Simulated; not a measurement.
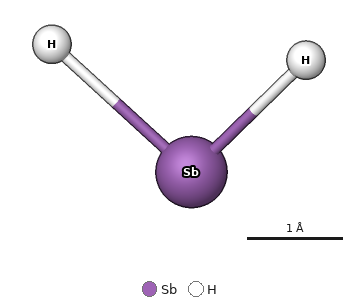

*The structure as given in the input (ball-and-stick view, seen at a tilt). Sticks mark near contacts.*

Bond lengths as drawn: H–Sb 1.87 to 2.00 Å.

**Molecular dynamics, with input and output: SbH2 (part 1 of 5)**

SbH2, multiplicity 2, SMILES [SbH2], computed with UKS B3LYP-D4/def2-SVP.

It belongs to a series of runs on one base structure; here: dynamics from the last frame of an earlier run.

Input file
```yaml
crystal:
  periodic: [false, false, false]
  atoms:
    - { symbol: Sb, position_ang: [0.669617, -0.350295, 0.320535] }
    - { symbol: H, position_ang: [-0.002296, 1.390019, 0.153107] }
    - { symbol: H, position_ang: [-0.94007, -1.073884, -0.624017] }
magnetization:
  spin_polarized: true
  initial_magnetization: 1
basis:
  gaussian: { orbitals: def2-SVP }
hamiltonian:
  xc: b3lyp
  dispersion: d4
md:
  timestep: 0.25
  n_steps: 250
  ensemble: nvt_langevin
  temperature: 100.0
  initial_velocities: maxwell_boltzmann
  seed: 13270
  friction: 0.005
```

Run as:
```bash
dft run input.yaml --threads 1 --pin off --max-ram 2048MiB --backend cpu --events-out ev --progress --plain --runs-dir out
```

What the program printed
```
Engine: dft, x86_64-unknown-linux-gnu
Functional definition: B3LYP
  parameter a0 = 0.2
  parameter ax = 0.72
  parameter ac = 0.81
  exchange = (1 - a0 - ax)*slater_x + ax*b88_x + a0*exact_x
  correlation = (1 - ac)*vwn_rpa_c + ac*lyp_c
481 factors; integrals over basis functions are off by at most 4.2e-4 eV
mean field evaluation 1: about -6570.6395 eV, gradient 5.2e0 eV
mean field evaluation 2: about -6570.6381 eV, gradient 5.2e0 eV
mean field evaluation 4: about -6570.9140 eV, gradient 2.1e-1 eV
mean field evaluation 8: about -6570.9189 eV, gradient 1.7e-2 eV
mean field evaluation 16: about -6570.9189 eV, gradient 4.9e-5 eV
mean field -6570.91892543 eV, -241.4768165807 hartree, gradient 4.9e-5 eV, S^2 0.753864; 0 other end points of the search recorded, 0 dependent functions left out
the calculation of the forces begins
reference -6570.91911333 eV, -241.4768234860 hartree; 13, 12 occupied and 23, 24 virtual orbitals, 481 factors
md step     0: t =     0.00 fs  T =    66.7 K  F+E_penalty+E_count = -6570.96422080 eV  E_kin = 0.025852 eV  (30 SCF iters)
these checks for a lower state are left out or cut short: starts, cluster_reference, orbital_swaps, neighbouring_geometries, increment
481 factors; integrals over basis functions are off by at most 4.1e-4 eV
mean field -6570.92701089 eV, -241.4771137157 hartree, gradient 4.8e-5 eV, S^2 0.753839; 0 other end points of the search recorded, 0 dependent functions left out
the calculation of the forces begins
reference -6570.92719873 eV, -241.4771206190 hartree; 13, 12 occupied and 23, 24 virtual orbitals, 481 factors
md step     1: t =     0.25 fs  T =    82.6 K  F+E_penalty+E_count = -6570.97223381 eV  E_kin = 0.032038 eV  (25 SCF iters)
[... from here on the SCF iterations and repeated set-up lines of each step are left out, up to the last step ...]
md step     2: t =     0.50 fs  T =   115.4 K  F+E_penalty+E_count = -6570.98381124 eV  E_kin = 0.044760 eV  (23 SCF iters)
md step     3: t =     0.75 fs  T =   151.0 K  F+E_penalty+E_count = -6570.99902914 eV  E_kin = 0.058543 eV  (26 SCF iters)
md step     4: t =     1.00 fs  T =   191.3 K  F+E_penalty+E_count = -6571.01738850 eV  E_kin = 0.074167 eV  (26 SCF iters)
md step     5: t =     1.25 fs  T =   241.2 K  F+E_penalty+E_count = -6571.03865034 eV  E_kin = 0.093544 eV  (27 SCF iters)
md step     6: t =     1.50 fs  T =   314.4 K  F+E_penalty+E_count = -6571.06304761 eV  E_kin = 0.121913 eV  (28 SCF iters)
md step     7: t =     1.75 fs  T =   374.8 K  F+E_penalty+E_count = -6571.09014905 eV  E_kin = 0.145350 eV  (33 SCF iters)
md step     8: t =     2.00 fs  T =   451.3 K  F+E_penalty+E_count = -6571.11940164 eV  E_kin = 0.175017 eV  (33 SCF iters)
md step     9: t =     2.25 fs  T =   531.0 K  F+E_penalty+E_count = -6571.15055027 eV  E_kin = 0.205908 eV  (34 SCF iters)
md step    10: t =     2.50 fs  T =   606.9 K  F+E_penalty+E_count = -6571.18297466 eV  E_kin = 0.235337 eV  (34 SCF iters)
md step    11: t =     2.75 fs  T =   706.7 K  F+E_penalty+E_count = -6571.21630126 eV  E_kin = 0.274034 eV  (34 SCF iters)
md step    12: t =     3.00 fs  T =   795.9 K  F+E_penalty+E_count = -6571.24993521 eV  E_kin = 0.308627 eV  (34 SCF iters)
md step    13: t =     3.25 fs  T =   883.7 K  F+E_penalty+E_count = -6571.28301681 eV  E_kin = 0.342673 eV  (33 SCF iters)
md step    14: t =     3.50 fs  T =   975.8 K  F+E_penalty+E_count = -6571.31478236 eV  E_kin = 0.378396 eV  (33 SCF iters)
md step    15: t =     3.75 fs  T =  1047.1 K  F+E_penalty+E_count = -6571.34432409 eV  E_kin = 0.406040 eV  (33 SCF iters)
md step    16: t =     4.00 fs  T =  1098.2 K  F+E_penalty+E_count = -6571.37063865 eV  E_kin = 0.425850 eV  (32 SCF iters)
md step    17: t =     4.25 fs  T =  1145.5 K  F+E_penalty+E_count = -6571.39286643 eV  E_kin = 0.444196 eV  (32 SCF iters)
md step    18: t =     4.50 fs  T =  1203.6 K  F+E_penalty+E_count = -6571.41032773 eV  E_kin = 0.466725 eV  (31 SCF iters)
md step    19: t =     4.75 fs  T =  1236.3 K  F+E_penalty+E_count = -6571.42216530 eV  E_kin = 0.479427 eV  (27 SCF iters)
md step    20: t =     5.00 fs  T =  1247.5 K  F+E_penalty+E_count = -6571.42749692 eV  E_kin = 0.483756 eV  (30 SCF iters)
md step    21: t =     5.25 fs  T =  1227.7 K  F+E_penalty+E_count = -6571.42568195 eV  E_kin = 0.476074 eV  (30 SCF iters)
md step    22: t =     5.50 fs  T =  1197.1 K  F+E_penalty+E_count = -6571.41629732 eV  E_kin = 0.464218 eV  (30 SCF iters)
md step    23: t =     5.75 fs  T =  1150.0 K  F+E_penalty+E_count = -6571.39913708 eV  E_kin = 0.445936 eV  (24 SCF iters)
md step    24: t =     6.00 fs  T =  1065.6 K  F+E_penalty+E_count = -6571.37438544 eV  E_kin = 0.413210 eV  (24 SCF iters)
md step    25: t =     6.25 fs  T =   973.9 K  F+E_penalty+E_count = -6571.34264899 eV  E_kin = 0.377666 eV  (24 SCF iters)
md step    26: t =     6.50 fs  T =   871.3 K  F+E_penalty+E_count = -6571.30477761 eV  E_kin = 0.337888 eV  (24 SCF iters)
md step    27: t =     6.75 fs  T =   762.7 K  F+E_penalty+E_count = -6571.26203296 eV  E_kin = 0.295753 eV  (24 SCF iters)
md step    28: t =     7.00 fs  T =   643.1 K  F+E_penalty+E_count = -6571.21615143 eV  E_kin = 0.249398 eV  (24 SCF iters)
md step    29: t =     7.25 fs  T =   525.0 K  F+E_penalty+E_count = -6571.16897093 eV  E_kin = 0.203567 eV  (24 SCF iters)
md step    30: t =     7.50 fs  T =   413.7 K  F+E_penalty+E_count = -6571.12243121 eV  E_kin = 0.160408 eV  (24 SCF iters)
md step    31: t =     7.75 fs  T =   304.1 K  F+E_penalty+E_count = -6571.07886205 eV  E_kin = 0.117905 eV  (24 SCF iters)
md step    32: t =     8.00 fs  T =   205.3 K  F+E_penalty+E_count = -6571.04089729 eV  E_kin = 0.079594 eV  (24 SCF iters)
md step    33: t =     8.25 fs  T =   127.6 K  F+E_penalty+E_count = -6571.01101611 eV  E_kin = 0.049463 eV  (24 SCF iters)
md step    34: t =     8.50 fs  T =    75.3 K  F+E_penalty+E_count = -6570.99120215 eV  E_kin = 0.029193 eV  (24 SCF iters)
md step    35: t =     8.75 fs  T =    56.2 K  F+E_penalty+E_count = -6570.98293880 eV  E_kin = 0.021785 eV  (18 SCF iters)
md step    36: t =     9.00 fs  T =    66.5 K  F+E_penalty+E_count = -6570.98695521 eV  E_kin = 0.025780 eV  (18 SCF iters)
md step    37: t =     9.25 fs  T =   111.5 K  F+E_penalty+E_count = -6571.00324907 eV  E_kin = 0.043255 eV  (18 SCF iters)
md step    38: t =     9.50 fs  T =   175.8 K  F+E_penalty+E_count = -6571.03033777 eV  E_kin = 0.068158 eV  (24 SCF iters)
md step    39: t =     9.75 fs  T =   256.6 K  F+E_penalty+E_count = -6571.06566499 eV  E_kin = 0.099487 eV  (24 SCF iters)
md step    40: t =    10.00 fs  T =   371.6 K  F+E_penalty+E_count = -6571.10767934 eV  E_kin = 0.144098 eV  (24 SCF iters)
md step    41: t =    10.25 fs  T =   495.5 K  F+E_penalty+E_count = -6571.15442517 eV  E_kin = 0.192141 eV  (24 SCF iters)
md step    42: t =    10.50 fs  T =   614.1 K  F+E_penalty+E_count = -6571.20282362 eV  E_kin = 0.238135 eV  (25 SCF iters)
md step    43: t =    10.75 fs  T =   748.0 K  F+E_penalty+E_count = -6571.25048846 eV  E_kin = 0.290068 eV  (25 SCF iters)
md step    44: t =    11.00 fs  T =   878.2 K  F+E_penalty+E_count = -6571.29544097 eV  E_kin = 0.340537 eV  (25 SCF iters)
md step    45: t =    11.25 fs  T =   964.2 K  F+E_penalty+E_count = -6571.33541410 eV  E_kin = 0.373902 eV  (24 SCF iters)
md step    46: t =    11.50 fs  T =  1038.9 K  F+E_penalty+E_count = -6571.36884203 eV  E_kin = 0.402874 eV  (25 SCF iters)
md step    47: t =    11.75 fs  T =  1114.5 K  F+E_penalty+E_count = -6571.39509474 eV  E_kin = 0.432190 eV  (24 SCF iters)
md step    48: t =    12.00 fs  T =  1144.8 K  F+E_penalty+E_count = -6571.41366721 eV  E_kin = 0.443919 eV  (30 SCF iters)
md step    49: t =    12.25 fs  T =  1178.0 K  F+E_penalty+E_count = -6571.42449698 eV  E_kin = 0.456812 eV  (31 SCF iters)
md step    50: t =    12.50 fs  T =  1187.4 K  F+E_penalty+E_count = -6571.42785312 eV  E_kin = 0.460435 eV  (31 SCF iters)
md step    51: t =    12.75 fs  T =  1169.3 K  F+E_penalty+E_count = -6571.42415112 eV  E_kin = 0.453431 eV  (32 SCF iters)
md step    52: t =    13.00 fs  T =  1125.9 K  F+E_penalty+E_count = -6571.41407071 eV  E_kin = 0.436615 eV  (33 SCF iters)
md step    53: t =    13.25 fs  T =  1096.9 K  F+E_penalty+E_count = -6571.39837401 eV  E_kin = 0.425337 eV  (33 SCF iters)
md step    54: t =    13.50 fs  T =  1040.7 K  F+E_penalty+E_count = -6571.37779850 eV  E_kin = 0.403577 eV  (33 SCF iters)
md step    55: t =    13.75 fs  T =   970.2 K  F+E_penalty+E_count = -6571.35328664 eV  E_kin = 0.376212 eV  (33 SCF iters)
md step    56: t =    14.00 fs  T =   886.8 K  F+E_penalty+E_count = -6571.32584269 eV  E_kin = 0.343903 eV  (33 SCF iters)
md step    57: t =    14.25 fs  T =   811.7 K  F+E_penalty+E_count = -6571.29627282 eV  E_kin = 0.314762 eV  (33 SCF iters)
md step    58: t =    14.50 fs  T =   727.0 K  F+E_penalty+E_count = -6571.26531215 eV  E_kin = 0.281933 eV  (34 SCF iters)
md step    59: t =    14.75 fs  T =   640.0 K  F+E_penalty+E_count = -6571.23378493 eV  E_kin = 0.248162 eV  (29 SCF iters)
md step    60: t =    15.00 fs  T =   563.4 K  F+E_penalty+E_count = -6571.20228031 eV  E_kin = 0.218483 eV  (35 SCF iters)
md step    61: t =    15.25 fs  T =   475.3 K  F+E_penalty+E_count = -6571.17154744 eV  E_kin = 0.184322 eV  (35 SCF iters)
md step    62: t =    15.50 fs  T =   397.9 K  F+E_penalty+E_count = -6571.14229437 eV  E_kin = 0.154279 eV  (35 SCF iters)
md step    63: t =    15.75 fs  T =   328.2 K  F+E_penalty+E_count = -6571.11477993 eV  E_kin = 0.127264 eV  (35 SCF iters)
md step    64: t =    16.00 fs  T =   253.7 K  F+E_penalty+E_count = -6571.08965568 eV  E_kin = 0.098392 eV  (35 SCF iters)
md step    65: t =    16.25 fs  T =   198.9 K  F+E_penalty+E_count = -6571.06730791 eV  E_kin = 0.077147 eV  (28 SCF iters)
md step    66: t =    16.50 fs  T =   158.3 K  F+E_penalty+E_count = -6571.04746468 eV  E_kin = 0.061367 eV  (26 SCF iters)
md step    67: t =    16.75 fs  T =   114.7 K  F+E_penalty+E_count = -6571.03049764 eV  E_kin = 0.044491 eV  (26 SCF iters)
md step    68: t =    17.00 fs  T =    83.0 K  F+E_penalty+E_count = -6571.01682771 eV  E_kin = 0.032198 eV  (23 SCF iters)
md step    69: t =    17.25 fs  T =    59.4 K  F+E_penalty+E_count = -6571.00640987 eV  E_kin = 0.023051 eV  (24 SCF iters)
md step    70: t =    17.50 fs  T =    42.4 K  F+E_penalty+E_count = -6570.99924959 eV  E_kin = 0.016439 eV  (24 SCF iters)
md step    71: t =    17.75 fs  T =    35.1 K  F+E_penalty+E_count = -6570.99584708 eV  E_kin = 0.013623 eV  (25 SCF iters)
md step    72: t =    18.00 fs  T =    35.1 K  F+E_penalty+E_count = -6570.99642694 eV  E_kin = 0.013608 eV  (22 SCF iters)
md step    73: t =    18.25 fs  T =    43.2 K  F+E_penalty+E_count = -6571.00058537 eV  E_kin = 0.016769 eV  (23 SCF iters)
md step    74: t =    18.50 fs  T =    65.6 K  F+E_penalty+E_count = -6571.00840330 eV  E_kin = 0.025458 eV  (25 SCF iters)
md step    75: t =    18.75 fs  T =    91.5 K  F+E_penalty+E_count = -6571.01989740 eV  E_kin = 0.035498 eV  (24 SCF iters)
md step    76: t =    19.00 fs  T =   128.6 K  F+E_penalty+E_count = -6571.03474313 eV  E_kin = 0.049855 eV  (27 SCF iters)
md step    77: t =    19.25 fs  T =   180.0 K  F+E_penalty+E_count = -6571.05287007 eV  E_kin = 0.069819 eV  (28 SCF iters)
md step    78: t =    19.50 fs  T =   230.1 K  F+E_penalty+E_count = -6571.07400260 eV  E_kin = 0.089228 eV  (27 SCF iters)
md step    79: t =    19.75 fs  T =   287.0 K  F+E_penalty+E_count = -6571.09764800 eV  E_kin = 0.111295 eV  (28 SCF iters)
md step    80: t =    20.00 fs  T =   348.9 K  F+E_penalty+E_count = -6571.12349789 eV  E_kin = 0.135282 eV  (30 SCF iters)
md step    81: t =    20.25 fs  T =   418.0 K  F+E_penalty+E_count = -6571.15117370 eV  E_kin = 0.162073 eV  (33 SCF iters)
md step    82: t =    20.50 fs  T =   499.2 K  F+E_penalty+E_count = -6571.18035619 eV  E_kin = 0.193561 eV  (33 SCF iters)
md step    83: t =    20.75 fs  T =   577.7 K  F+E_penalty+E_count = -6571.21066156 eV  E_kin = 0.224016 eV  (33 SCF iters)
md step    84: t =    21.00 fs  T =   659.6 K  F+E_penalty+E_count = -6571.24146426 eV  E_kin = 0.255777 eV  (33 SCF iters)
md step    85: t =    21.25 fs  T =   742.2 K  F+E_penalty+E_count = -6571.27216973 eV  E_kin = 0.287809 eV  (34 SCF iters)
md step    86: t =    21.50 fs  T =   823.2 K  F+E_penalty+E_count = -6571.30206785 eV  E_kin = 0.319204 eV  (34 SCF iters)
md step    87: t =    21.75 fs  T =   897.7 K  F+E_penalty+E_count = -6571.33033748 eV  E_kin = 0.348096 eV  (33 SCF iters)
md step    88: t =    22.00 fs  T =   969.5 K  F+E_penalty+E_count = -6571.35626129 eV  E_kin = 0.375934 eV  (33 SCF iters)
md step    89: t =    22.25 fs  T =  1020.1 K  F+E_penalty+E_count = -6571.37896801 eV  E_kin = 0.395565 eV  (32 SCF iters)
md step    90: t =    22.50 fs  T =  1049.2 K  F+E_penalty+E_count = -6571.39756165 eV  E_kin = 0.406848 eV  (32 SCF iters)
md step    91: t =    22.75 fs  T =  1070.7 K  F+E_penalty+E_count = -6571.41136651 eV  E_kin = 0.415183 eV  (32 SCF iters)
md step    92: t =    23.00 fs  T =  1104.8 K  F+E_penalty+E_count = -6571.41982486 eV  E_kin = 0.428410 eV  (31 SCF iters)
md step    93: t =    23.25 fs  T =  1123.8 K  F+E_penalty+E_count = -6571.42232258 eV  E_kin = 0.435800 eV  (31 SCF iters)
md step    94: t =    23.50 fs  T =  1113.8 K  F+E_penalty+E_count = -6571.41824484 eV  E_kin = 0.431920 eV  (31 SCF iters)
md step    95: t =    23.75 fs  T =  1065.7 K  F+E_penalty+E_count = -6571.40722144 eV  E_kin = 0.413262 eV  (30 SCF iters)
md step    96: t =    24.00 fs  T =  1010.8 K  F+E_penalty+E_count = -6571.38925749 eV  E_kin = 0.391975 eV  (24 SCF iters)
md step    97: t =    24.25 fs  T =   933.5 K  F+E_penalty+E_count = -6571.36466448 eV  E_kin = 0.361974 eV  (24 SCF iters)
md step    98: t =    24.50 fs  T =   848.6 K  F+E_penalty+E_count = -6571.33407575 eV  E_kin = 0.329060 eV  (25 SCF iters)
md step    99: t =    24.75 fs  T =   754.4 K  F+E_penalty+E_count = -6571.29837325 eV  E_kin = 0.292524 eV  (25 SCF iters)
md step   100: t =    25.00 fs  T =   663.6 K  F+E_penalty+E_count = -6571.25853497 eV  E_kin = 0.257344 eV  (26 SCF iters)
md step   101: t =    25.25 fs  T =   553.2 K  F+E_penalty+E_count = -6571.21601271 eV  E_kin = 0.214512 eV  (24 SCF iters)
md step   102: t =    25.50 fs  T =   441.9 K  F+E_penalty+E_count = -6571.17290170 eV  E_kin = 0.171351 eV  (24 SCF iters)
md step   103: t =    25.75 fs  T =   345.3 K  F+E_penalty+E_count = -6571.13110088 eV  E_kin = 0.133899 eV  (24 SCF iters)
md step   104: t =    26.00 fs  T =   247.6 K  F+E_penalty+E_count = -6571.09288091 eV  E_kin = 0.096028 eV  (24 SCF iters)
md step   105: t =    26.25 fs  T =   171.7 K  F+E_penalty+E_count = -6571.06019216 eV  E_kin = 0.066583 eV  (24 SCF iters)
md step   106: t =    26.50 fs  T =   101.9 K  F+E_penalty+E_count = -6571.03508247 eV  E_kin = 0.039522 eV  (24 SCF iters)
md step   107: t =    26.75 fs  T =    56.7 K  F+E_penalty+E_count = -6571.02007123 eV  E_kin = 0.021969 eV  (24 SCF iters)
md step   108: t =    27.00 fs  T =    48.3 K  F+E_penalty+E_count = -6571.01613894 eV  E_kin = 0.018733 eV  (18 SCF iters)
md step   109: t =    27.25 fs  T =    66.4 K  F+E_penalty+E_count = -6571.02307855 eV  E_kin = 0.025753 eV  (19 SCF iters)
md step   110: t =    27.50 fs  T =   108.0 K  F+E_penalty+E_count = -6571.04043223 eV  E_kin = 0.041888 eV  (25 SCF iters)
md step   111: t =    27.75 fs  T =   174.5 K  F+E_penalty+E_count = -6571.06714808 eV  E_kin = 0.067671 eV  (24 SCF iters)
md step   112: t =    28.00 fs  T =   253.6 K  F+E_penalty+E_count = -6571.10130042 eV  E_kin = 0.098342 eV  (25 SCF iters)
md step   113: t =    28.25 fs  T =   349.8 K  F+E_penalty+E_count = -6571.14097172 eV  E_kin = 0.135663 eV  (24 SCF iters)
md step   114: t =    28.50 fs  T =   444.8 K  F+E_penalty+E_count = -6571.18382108 eV  E_kin = 0.172475 eV  (24 SCF iters)
md step   115: t =    28.75 fs  T =   564.7 K  F+E_penalty+E_count = -6571.22783011 eV  E_kin = 0.218997 eV  (24 SCF iters)
md step   116: t =    29.00 fs  T =   671.9 K  F+E_penalty+E_count = -6571.27105307 eV  E_kin = 0.260567 eV  (24 SCF iters)
md step   117: t =    29.25 fs  T =   786.8 K  F+E_penalty+E_count = -6571.31147849 eV  E_kin = 0.305091 eV  (25 SCF iters)
md step   118: t =    29.50 fs  T =   866.2 K  F+E_penalty+E_count = -6571.34733501 eV  E_kin = 0.335911 eV  (24 SCF iters)
md step   119: t =    29.75 fs  T =   934.7 K  F+E_penalty+E_count = -6571.37727192 eV  E_kin = 0.362445 eV  (30 SCF iters)
md step   120: t =    30.00 fs  T =  1005.9 K  F+E_penalty+E_count = -6571.40070536 eV  E_kin = 0.390080 eV  (31 SCF iters)
md step   121: t =    30.25 fs  T =  1052.1 K  F+E_penalty+E_count = -6571.41716304 eV  E_kin = 0.407979 eV  (31 SCF iters)
md step   122: t =    30.50 fs  T =  1083.2 K  F+E_penalty+E_count = -6571.42644555 eV  E_kin = 0.420038 eV  (27 SCF iters)
md step   123: t =    30.75 fs  T =  1066.7 K  F+E_penalty+E_count = -6571.42871970 eV  E_kin = 0.413638 eV  (30 SCF iters)
md step   124: t =    31.00 fs  T =  1069.5 K  F+E_penalty+E_count = -6571.42445113 eV  E_kin = 0.414723 eV  (31 SCF iters)
md step   125: t =    31.25 fs  T =  1054.9 K  F+E_penalty+E_count = -6571.41416271 eV  E_kin = 0.409071 eV  (31 SCF iters)
md step   126: t =    31.50 fs  T =  1007.3 K  F+E_penalty+E_count = -6571.39857968 eV  E_kin = 0.390628 eV  (33 SCF iters)
md step   127: t =    31.75 fs  T =   947.9 K  F+E_penalty+E_count = -6571.37857291 eV  E_kin = 0.367573 eV  (33 SCF iters)
md step   128: t =    32.00 fs  T =   890.0 K  F+E_penalty+E_count = -6571.35494156 eV  E_kin = 0.345142 eV  (33 SCF iters)
md step   129: t =    32.25 fs  T =   802.6 K  F+E_penalty+E_count = -6571.32865613 eV  E_kin = 0.311251 eV  (33 SCF iters)
md step   130: t =    32.50 fs  T =   733.4 K  F+E_penalty+E_count = -6571.30057609 eV  E_kin = 0.284389 eV  (33 SCF iters)
md step   131: t =    32.75 fs  T =   659.4 K  F+E_penalty+E_count = -6571.27131133 eV  E_kin = 0.255705 eV  (33 SCF iters)
md step   132: t =    33.00 fs  T =   579.0 K  F+E_penalty+E_count = -6571.24165580 eV  E_kin = 0.224526 eV  (33 SCF iters)
md step   133: t =    33.25 fs  T =   492.9 K  F+E_penalty+E_count = -6571.21243837 eV  E_kin = 0.191128 eV  (34 SCF iters)
md step   134: t =    33.50 fs  T =   415.1 K  F+E_penalty+E_count = -6571.18431060 eV  E_kin = 0.160977 eV  (33 SCF iters)
md step   135: t =    33.75 fs  T =   344.1 K  F+E_penalty+E_count = -6571.15765940 eV  E_kin = 0.133418 eV  (33 SCF iters)
md step   136: t =    34.00 fs  T =   286.8 K  F+E_penalty+E_count = -6571.13268372 eV  E_kin = 0.111213 eV  (33 SCF iters)
md step   137: t =    34.25 fs  T =   220.5 K  F+E_penalty+E_count = -6571.10989938 eV  E_kin = 0.085489 eV  (27 SCF iters)
md step   138: t =    34.50 fs  T =   178.1 K  F+E_penalty+E_count = -6571.08952365 eV  E_kin = 0.069045 eV  (27 SCF iters)
md step   139: t =    34.75 fs  T =   132.6 K  F+E_penalty+E_count = -6571.07155635 eV  E_kin = 0.051429 eV  (26 SCF iters)
md step   140: t =    35.00 fs  T =    94.0 K  F+E_penalty+E_count = -6571.05640741 eV  E_kin = 0.036444 eV  (30 SCF iters)
md step   141: t =    35.25 fs  T =    67.1 K  F+E_penalty+E_count = -6571.04419644 eV  E_kin = 0.026003 eV  (24 SCF iters)
md step   142: t =    35.50 fs  T =    45.7 K  F+E_penalty+E_count = -6571.03488196 eV  E_kin = 0.017710 eV  (24 SCF iters)
md step   143: t =    35.75 fs  T =    29.8 K  F+E_penalty+E_count = -6571.02873310 eV  E_kin = 0.011557 eV  (24 SCF iters)
md step   144: t =    36.00 fs  T =    22.4 K  F+E_penalty+E_count = -6571.02613660 eV  E_kin = 0.008689 eV  (22 SCF iters)
md step   145: t =    36.25 fs  T =    24.1 K  F+E_penalty+E_count = -6571.02721654 eV  E_kin = 0.009336 eV  (24 SCF iters)
```

Run time: the B3LYP-D4/def2-SVP dynamics run behind this (3 atoms in its input) took 6.2 min of wall time on one thread of Intel Xeon Platinum 8259CL (Skylake/Cascade Lake), with a peak memory of 0.12 GiB. The host was shared with other jobs. The program was a development build.
